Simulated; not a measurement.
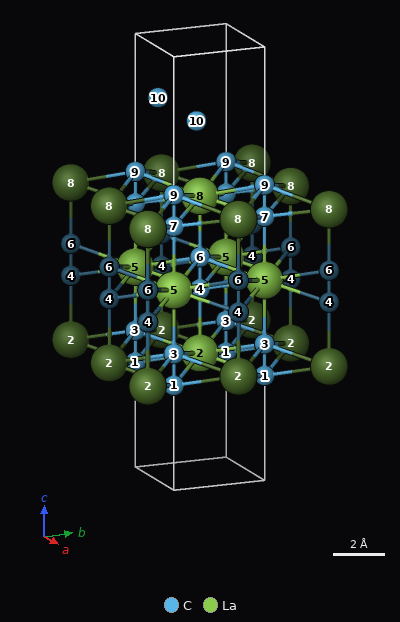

Figure 1. The structure (ball-and-stick view of the cell of the calculation, with the vacuum cut short, seen slightly off an axis; neighbours outside the cell are drawn fainter; atoms are numbered from 1 in the order of the input).

La3C7: single-point calculation

System: La3C7 (slab, 10 atoms in the cell).
Method: DFT PBEsol, scalar-relativistic, plane waves, PAW, no spin polarisation.

It belongs to a series of runs on one base structure; here: C lifted by +2.00 A from its best place. Figures and captions count atoms from 1; the log counts them from 0 in places.

**Input file**
```yaml
crystal:
  lattice:
    - [3.8905460718, 0.0, 0.0]
    - [0.0, 3.8905460718, 0.0]
    - [0.0, 0.0, 26.824652107]
  atoms:
    - { symbol: C, position: [0.0, 0.0, 0.3168727023] }
    - { symbol: La, position: [0.5, 0.5, 0.3409938269] }
    - { symbol: C, position: [0.0, 0.0, 0.3651149515] }
    - { symbol: C, position: [0.5, 0.5, 0.4385997339] }
    - { symbol: La, position: [0.0, 0.0, 0.4620219475] }
    - { symbol: C, position: [0.5, 0.5, 0.487106178] }
    - { symbol: C, position: [0.0, 0.0, 0.5590655642] }
    - { symbol: La, position: [0.5, 0.5, 0.5802051863] }
    - { symbol: C, position: [0.0, 0.0, 0.6070594333] }
    - { symbol: C, position: [0.0, 0.25, 0.7159161815] }
basis:
  ecutwfc: 420
kpoints:
  mp_grid: { grid: [8, 8, 1] }
hamiltonian:
  xc: pbesol
scf:
  occupations: { method: gaussian, width: 0.1 }
output:
  forces: true
  eigenvalues: true
  write_density: true
  write_potential: true
  elf: true
  volumetric_format: npy
efield:
  axis: 3
  dipole_correction: true
  ramp_width: 0.04
```

Run on 2 threads of Arm Neoverse V2, 24 GiB of memory available, shared host.

Command:
```bash
dft run input.yaml --threads 2 --pin off --max-ram 5632MiB --backend cpu --events-out ev --progress --plain --runs-dir out
```

**The program's output**
```
Engine: dft, aarch64-unknown-linux-gnu
Pseudopotentials: kind: paw
Pseudopotential: C, paw, valence charge 4, recommended cutoff 420 eV (normal), C.paw
Pseudopotential: La, paw, valence charge 11, recommended cutoff 420 eV (normal), La.paw
Functional definition: PBEsol
  exchange = pbesol_x
  correlation = pbesol_c
Crystal: 10 atoms, lattice volume = 406.027 Å³
Basis set: ecut = 420 eV, 8009 PW (Γ), exchange–correlation on 54×54×360 points (8 copies of the dense FFT grid, shifted against one another)
Bands: 41, of which v1, the nominal top of the filled ones, is band 31 counted from 1 (30 counted from 0)
Symmetry: 2 space group operations
Space group: Pm (ITA 6), of the structure as read, at distance tolerance 7.4e-5 Å
k-points: 25 of 64 (time reversal used)
Non-local potential: C, projectors of the file, l = 0: 2, l = 1: 2, l = 2: 1
Non-local potential: La, projectors of the file, l = 0: 3, l = 1: 2, l = 2: 2, l = 3: 3
PAW form: soft (Blöchl's): semilocal exchange-correlation on the pseudo side does not see the compensation charge
PAW frozen core: C, regenerated for the run's functional, and the local potential with it (the file was generated under x = pbe(κ = 0.804, μ = 0.2195149727645171), c = pbe(β = 0.06672455060314922))
PAW frozen core: La, regenerated for the run's functional, and the local potential with it (the file was generated under x = pbe(κ = 0.804, μ = 0.2195149727645171), c = pbe(β = 0.06672455060314922))
PAW one-centre angular grid: C, 110 points (default); XC on 64 Gauss nodes
PAW one-centre angular grid: La, 590 points (default); XC on 64 Gauss nodes
Initial density: superposition of atomic densities (neutral atoms: chi_scale 0, normalization atom), corrected by the library's trained network
Initial wavefunctions: pseudopotential atomic-orbital guess
Functional: x = pbesol(κ = 0.804, μ = 0.12345679012345678), c = pbesol(β = 0.046)
SCF iter   1: F=—  HF=-20202.197091 eV  |F-HF|=—  |Δ(HF+E_count)|=         —  Δρ=2.97e-2  dr2=5.11e1  ethr=1.77e-3  p=-0.196 e·Å  D=-8.73e-2 V/Å  ΔV_dip=2.34 eV  dr2_dipole=2.41e1  V_vac-E_F(+/−)=6.04/3.70 eV  ⟨swp⟩=6.3  Hψ=5228  notcnv=0
efield: sawtooth ramp at fractional position 0.9964 (placed from the atoms, in the widest stretch of the axis that holds none; the zero of the levels goes with the place), width 0.0400; the density the first Hamiltonian is built on has a dipole p = -0.196 e·Å; the dipole correction subtracts the counter field D = -8.73e-2 V/Å, which shifts the + side's vacuum level by +2.34 eV against the − side's; the planar-averaged density in the ramp window peaks in size at 1.7e-5 e/Å³
preconditioner: auto → LDOS  [metal: Δε(μ)=0.054 eV  Ē_g=10.406 eV  σ=0.100 eV  W_gap=0.29  n_scr=52 (ndim 8)  ℏωp=13.7 eV  f_vac=0.509  D(μ)=5.23/eV (n_scr^D=12)  β→1.0]
SCF iter   2: F=—  HF=-20201.716674 eV  |F-HF|=—  |Δ(HF+E_count)|=   4.80e-1  Δρ=2.99e-2  dr2=2.95e1  ethr=1.77e-3  p=-0.085 e·Å  D=-3.78e-2 V/Å  ΔV_dip=1.01 eV  dr2_dipole=1.54e1  V_vac-E_F(+/−)=5.40/4.39 eV  ⟨swp⟩=3.2  Hψ=2006  notcnv=0  defer=58
SCF iter   3: F=—  HF=-20201.480154 eV  |F-HF|=—  |Δ(HF+E_count)|=   2.37e-1  Δρ=1.37e-2  dr2=8.61e0  ethr=1.77e-3  p=-0.115 e·Å  D=-5.11e-2 V/Å  ΔV_dip=1.37 eV  dr2_dipole=4.64e0  V_vac-E_F(+/−)=5.54/4.17 eV  ⟨swp⟩=2.0  Hψ=1395  notcnv=0  defer=69
SCF iter   4: F=—  HF=-20201.392667 eV  |F-HF|=—  |Δ(HF+E_count)|=   8.75e-2  Δρ=3.51e-3  dr2=1.94e-1  ethr=1.77e-3  p=-0.145 e·Å  D=-6.45e-2 V/Å  ΔV_dip=1.73 eV  dr2_dipole=8.14e-2  V_vac-E_F(+/−)=5.63/3.90 eV  ⟨swp⟩=2.0  Hψ=1071  notcnv=0  defer=69
SCF iter   5: F=—  HF=-20201.391842 eV  |F-HF|=—  |Δ(HF+E_count)|=   8.25e-4  Δρ=1.14e-3  dr2=9.64e-3  ethr=3.18e-4  p=-0.139 e·Å  D=-6.19e-2 V/Å  ΔV_dip=1.66 eV  dr2_dipole=4.48e-3  V_vac-E_F(+/−)=5.56/3.90 eV  ⟨swp⟩=1.2  Hψ=1219  notcnv=0  defer=66
SCF iter   6: F=—  HF=-20201.391871 eV  |F-HF|=—  |Δ(HF+E_count)|=   2.94e-5  Δρ=4.29e-4  dr2=3.90e-3  ethr=1.58e-5  p=-0.139 e·Å  D=-6.21e-2 V/Å  ΔV_dip=1.67 eV  dr2_dipole=2.05e-3  V_vac-E_F(+/−)=5.56/3.89 eV  ⟨swp⟩=1.9  Hψ=1241  notcnv=0  defer=66
SCF iter   7: F=—  HF=-20201.391902 eV  |F-HF|=—  |Δ(HF+E_count)|=   3.09e-5  Δρ=1.26e-4  dr2=1.86e-4  ethr=6.40e-6  p=-0.140 e·Å  D=-6.24e-2 V/Å  ΔV_dip=1.67 eV  dr2_dipole=7.22e-5  V_vac-E_F(+/−)=5.56/3.88 eV  ⟨swp⟩=1.3  Hψ=997  notcnv=0  defer=66
SCF iter   8: F=—  HF=-20201.391919 eV  |F-HF|=—  |Δ(HF+E_count)|=   1.66e-5  Δρ=5.98e-5  dr2=3.69e-5  ethr=3.04e-7  p=-0.140 e·Å  D=-6.24e-2 V/Å  ΔV_dip=1.67 eV  dr2_dipole=1.57e-5  V_vac-E_F(+/−)=5.55/3.88 eV  ⟨swp⟩=2.0  Hψ=1473  notcnv=0  defer=66
SCF iter   9: F=—  HF=-20201.392077 eV  |F-HF|=—  |Δ(HF+E_count)|=   1.59e-4  Δρ=3.72e-5  dr2=1.54e-5  ethr=6.05e-8  p=-0.140 e·Å  D=-6.23e-2 V/Å  ΔV_dip=1.67 eV  dr2_dipole=7.07e-6  V_vac-E_F(+/−)=5.55/3.88 eV  ⟨swp⟩=1.9  Hψ=1235  notcnv=0  defer=66
SCF iter  10: F=—  HF=-20201.392077 eV  |F-HF|=—  |Δ(HF+E_count)|=   3.03e-7  Δρ=1.19e-5  dr2=1.36e-6  ethr=2.52e-8  p=-0.140 e·Å  D=-6.23e-2 V/Å  ΔV_dip=1.67 eV  dr2_dipole=1.49e-7  V_vac-E_F(+/−)=5.55/3.88 eV  ⟨swp⟩=1.6  Hψ=1024  notcnv=0  defer=66
SCF iter  11: F=—  HF=-20201.392077 eV  |F-HF|=—  |Δ(HF+E_count)|=   9.20e-8  Δρ=3.78e-6  dr2=1.66e-7  ethr=2.23e-9  p=-0.140 e·Å  D=-6.22e-2 V/Å  ΔV_dip=1.67 eV  dr2_dipole=2.85e-10  V_vac-E_F(+/−)=5.55/3.88 eV  ⟨swp⟩=2.1  Hψ=1449  notcnv=0  defer=66
SCF iter  12: F=-20201.392077 eV  HF=-20201.392077 eV  |F-HF|=3.56e-9  |Δ(HF+E_count)|=   1.81e-8  Δρ=1.59e-6  dr2=2.31e-8  ethr=1.64e-10  p=-0.140 e·Å  D=-6.22e-2 V/Å  ΔV_dip=1.67 eV  dr2_dipole=4.17e-9  V_vac-E_F(+/−)=5.55/3.88 eV  ⟨swp⟩=26.2  Hψ=9704  notcnv=0
SCF 1 converged in 12 iterations: F = -20201.392077 eV  dr2 = 2.31e-8
  greatest PAW one-centre occupation: 0.973 electrons in one spin orbital (limit 2), on the La atom at site 7 (counted from 0), in its partial waves of l = 0
```

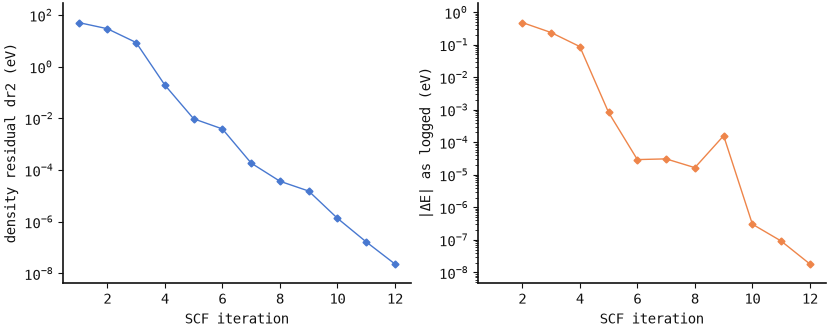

Figure 2. Convergence of the self-consistent field: density residual dr2 and size of the energy change against the SCF iteration. The residual falls at every step.

```
WARN: The output density's exchange-correlation potential varies sharply where the density is thin. Do not read a vacuum level from v_tot or v_xc, or from such a field of the output density. On a cell that repeats whose density bears no net charge and no dipole along the vacuum's axis use v_es (v_loc + v_h of the components); under efield.dipole_correction with no amplitude use v_es + v_field, which holds any external_charges[].barrier, or the levels of the report's work_function block, which leave it out; under a non-zero efield.amplitude the vacuum is tilted and has no level; on a cell that repeats and bears such a dipole with no correction it is tilted too, and efield.dipole_correction with no amplitude gives each side of its ramp a level where efield: is served; in a cell that repeats whose density bears a net charge (total_charge, or a fill off its count) it is curved and has none; of a slab under crystal.periodic whose density bears no net charge use v_es, which has a level on each side, short of where the two are joined; of another it falls or rises all the way out and has none; of a slab beside external_charges read slab_vacuum_level instead, which it has where they leave it neutral. The grid or the basis barely resolves most such structure, and the values can differ between equally converged runs; as a rule a tighter scf.convergence.dr2_threshold does not remove it. Where the density itself ripples (under the LDA too) a higher basis.ecutwfc lessens it. The files hold the spikes' plane waves up to the density's cutoff. Files: v_tot_of_output_density and the like, and their columns of v_z.tsv (output.write_potential); v_xc_of_output_density and the like, and their columns of v_comp_z.tsv (output.write_potential_components). Measured: with its Gaussian average of σ = 0.25 Å subtracted twice, the exchange-correlation potential is over 0.1 eV at 22 of the grid points where the equally averaged density (valence and model cores) is under 1e-3 e/Å³, and 0.159 eV at the most among them, at an averaged density of 8.4e-4 e/Å³. The input density's (outcome.potential() and, of a run that writes arrays, v_tot and v_xc) is over 0.1 eV, so measured, at 2 points of its own thin density, 0.159 eV at the most. See output.write_potential in the manual, Limitations
SCF converged after 12 iterations
Free energy (F): -20201.392077 eV
Harris-Foulkes:  -20201.392077 eV  (|F-HF|=3.56e-9)
Internal energy: -20201.335444 eV  (E = F + TS)
E sigma→0 (E₀):  -20201.363760 eV
Entropy (-TS):   -0.056633 eV (-5.663 meV/atom)
Fermi energy:    1.168234 eV
Dipole field:    D = -0.062297 V/Å  (p = -0.139785 e·Å, saw-weighted, corrected)
Work function:   Φ+ = 5.5527 eV   Φ− = 3.8816 eV
Levels:          The Fermi level and band energies are counted from a zero that moves with the ramp; work functions are not
--- Per-component energies (eV) ---
  E_band       = -623.249273
  E_kinetic    = 1160.536759
  E_local      = -37750.819255  (includes V_loc(G=0)·N_el)
  E_nonlocal   = 488.784644
  E_hartree    = 18279.104612
  E_xc         = -735.139196
  E_vxc        = -838.263637  (∫ρ·V_xc dr)
  E_paw        = -16649.872264  (= ΣΔE_a)
  E_vpaw       = -237.820108  (= ΣTr[D̂ρ^β])
  E_aug_tail   = 0.000040  (compensation charges beyond the density's cutoff)
  E_efield     = 0.004354  (sawtooth field / dipole correction)
  E_vefield    = -3.877756  (∫n·V_field dr)
  E_ewald      = 15005.408631
  E_core_change = 0.656232  (= ΣΔE_core)
  E_smearing   = -0.056633  (= −TS)
  E_closure    = 0.000000  (closes the sum)
  Σ components = -20201.392077   (vs F -20201.392077, Δ=0.00e0)
--- Forces (eV/Å), atoms counted from 1 ---
  atom   1  C      0.00000000    -0.00090254     0.18197915
  atom   2  La     0.00000000    -0.00108244     0.82900281
  atom   3  C      0.00000000     0.01179466    -0.38708881
  atom   4  C      0.00000000    -0.00740488    -0.61740059
  atom   5  La     0.00000000    -0.03243121    -0.05605514
  atom   6  C      0.00000000     0.00155841    -0.05684138
  atom   7  C      0.00000000     0.13978122    -0.05216422
  atom   8  La     0.00000000     0.03652199     0.56886721
  atom   9  C      0.00000000    -0.03875815     0.43491898
  atom  10  C      0.00000000    -0.10911398    -0.84510810
  max |Σ_I F_I| component: 1.10e-4 eV/Å
--- Band table (eV; the first three rows and the last of 25) ---
  k-point 0: bands = ["-31.6937", "-31.5099", "-31.0020", "-15.5686", "-15.4417", "-15.2184", "-15.2170", "-15.0683", "-15.0646", "-14.8061", "-14.6382", "-14.6373", "-13.5126", "-13.3945", "-13.3522", "-7.3786", "-4.7611", "-4.6753", "-3.9306", "-2.7017", "-2.1714", "-2.1706", "-2.1205", "-2.1163", "-2.0383", "-2.0353", "-1.3301", "-1.2034", "0.4469", "0.7738", "1.1592", "1.3796", "1.4080", "1.4341", "1.7636", "1.7644", "2.6425", "2.6479", "2.8434", "2.9848", "3.0634"]
  k-point 1: bands = ["-31.6861", "-31.5021", "-30.9942", "-15.5841", "-15.5149", "-15.4410", "-15.3659", "-15.1980", "-15.0448", "-14.9017", "-14.7375", "-14.6195", "-13.2188", "-13.1087", "-13.0781", "-7.3516", "-4.8005", "-4.7232", "-3.9810", "-2.7937", "-2.5131", "-2.4896", "-2.3850", "-2.3488", "-2.2820", "-2.2010", "-1.2190", "-1.1790", "0.8271", "1.0803", "1.1585", "1.3838", "1.4628", "1.5814", "1.7446", "1.7824", "2.4836", "2.6175", "2.9230", "2.9816", "3.0399"]
  k-point 2: bands = ["-31.6676", "-31.4832", "-30.9752", "-15.9921", "-15.8773", "-15.7517", "-15.4357", "-15.1515", "-15.1285", "-14.9962", "-14.7124", "-14.5735", "-12.7162", "-12.6480", "-12.5544", "-7.2845", "-4.9072", "-4.8507", "-4.1061", "-3.2521", "-3.1475", "-3.1428", "-2.8503", "-2.8367", "-2.7936", "-2.2245", "-1.2323", "-1.0814", "1.0376", "1.2724", "1.3426", "1.6925", "1.7370", "1.8377", "1.9607", "2.2228", "2.5776", "2.5876", "2.8080", "2.9205", "3.0297"]
  k-point 24: bands = ["-31.5939", "-31.4084", "-30.8980", "-15.7756", "-15.7739", "-15.6347", "-15.6300", "-15.3437", "-15.2024", "-15.2012", "-15.1977", "-14.7948", "-13.5315", "-13.4272", "-13.3738", "-7.0109", "-4.5130", "-4.4855", "-3.7659", "-2.3208", "-2.3191", "-2.2349", "-2.2313", "-1.9606", "-1.9593", "-1.8387", "-1.3929", "-0.8779", "-0.6431", "-0.6370", "0.7045", "0.7382", "1.0142", "1.0571", "1.4972", "2.4453", "2.5113", "2.9719", "2.9741", "3.1004", "3.1097"]
```

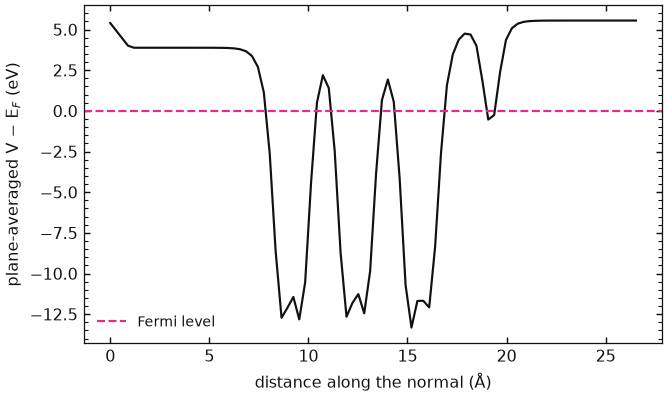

Figure 3. Plane average of the electrostatic potential energy of an electron across the cell, from the Fermi level. The vacuum level lies 5.55 eV above the Fermi level on the upper side and 3.88 eV on the lower.

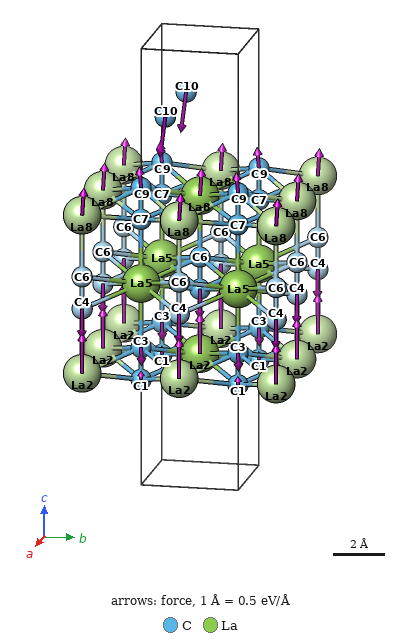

Figure 4. Forces on the atoms as pink arrows (ball-and-stick view of the cell of the calculation, with the vacuum cut short, seen slightly off an axis; neighbours outside the cell are drawn fainter; atoms are numbered from 1 in the order of the input); the smallest are left out. The largest act on C10 (0.85 eV/Å); La2 (0.83 eV/Å); C4 (0.62 eV/Å); La8 (0.57 eV/Å), among others. The geometry is not a stationary point of this energy.

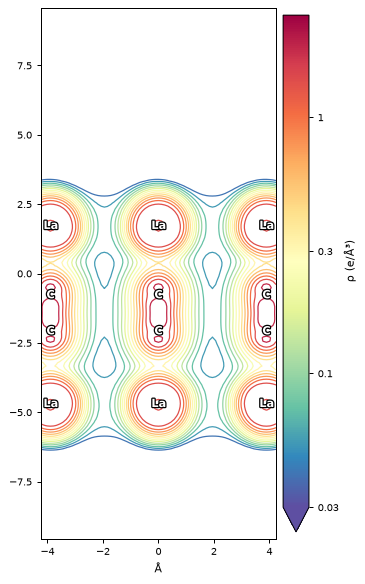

Figure 5. Valence charge density (pseudo) on the (100) plane of the calculation cell, a cut from vacuum to vacuum. The plane passes through La and C nuclei. C–C (1.30 Å): ρ at the midpoint is about 2.5 e/Å³, a local maximum along the line. La–C (2.50 Å): the density is about 0.44 e/Å³ at the midpoint. La–C (2.62 Å): the density is about 0.35 e/Å³ at the midpoint. The density dies away to nearly zero in the vacuum. In a PAW calculation such maps are meaningful between the atoms, not at the nuclei.

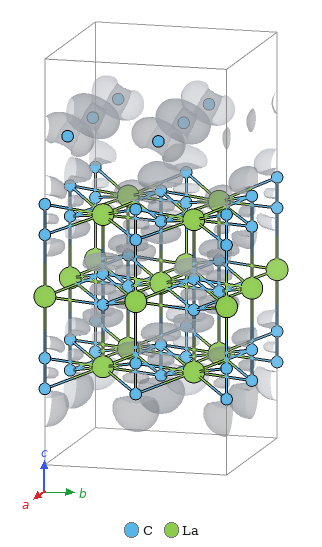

Figure 6. Isosurface of the electron localisation function at 0.8 (grey), seen slightly off an axis. Only the valence region is drawn (cores and ρ < 0.01 e/Å³ removed). Sticks mark near contacts. Counts are for one cell; the picture repeats the cell along the surface. Profiles from the grid: C–C (1.29 Å): the ELF peaks at about 0.90 between the atoms (inside overlapping PAW spheres, so only a guide) (a multiple bond by its length, whose ELF region spreads away from the axis). La–C (2.50 Å): the ELF peaks at about 0.90 in the valence shell of C, 0.7 Å from its nucleus, and drops to about 0.30 between the two atoms (a polar contact without a shared pair, in a metal).

**Summary**

```csv
quantity,value
outcome,converged
electrons treated,61
free energy,−20201.3921 eV
"work function, top face",5.55 eV
"work function, bottom face",3.88 eV
Fermi energy,1.168 eV
gap on the k-point mesh,none (metallic)
work function (upper face),5.55 eV
largest force (length of the vector),0.852 eV/Å
wall time,32 s (CPU time 62 s)
peak memory,0.71 GiB
```

**Remarks**

Warnings of the run: the exchange-correlation potential is rough where the density is thin.
